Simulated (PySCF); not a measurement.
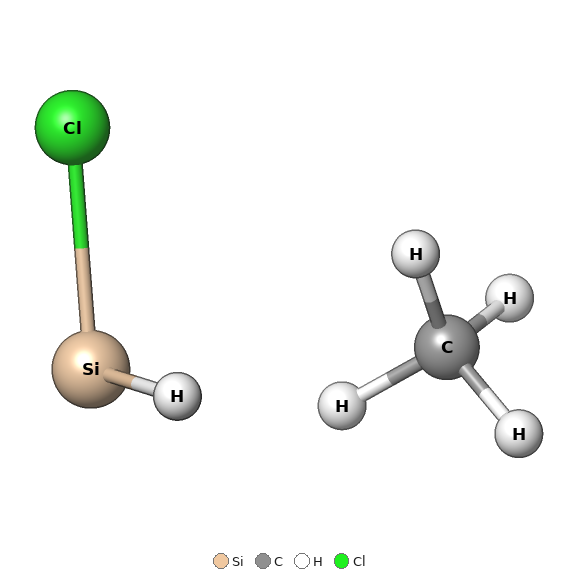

A ball-and-stick model of a molecule. Every bond is drawn as one stick, whatever its order.

The computed structure is the end point of a PBE0-D4/def2-TZVP optimisation. No frequency run is at hand to confirm it as a minimum.

Description:

Formula CH₅ClSi. Judged by distances it falls into 2 fragments: ClHSi, CH4. The point group is C1. Coordination: 1 Si bent; 1 C tetrahedral.

A run of the PBE0-D4/def2-TZVP calculation behind this (8 atoms in its input) took 98 s of wall time on 4 threads of Arm Neoverse V1. The host was shared with other jobs, which can slow a run.
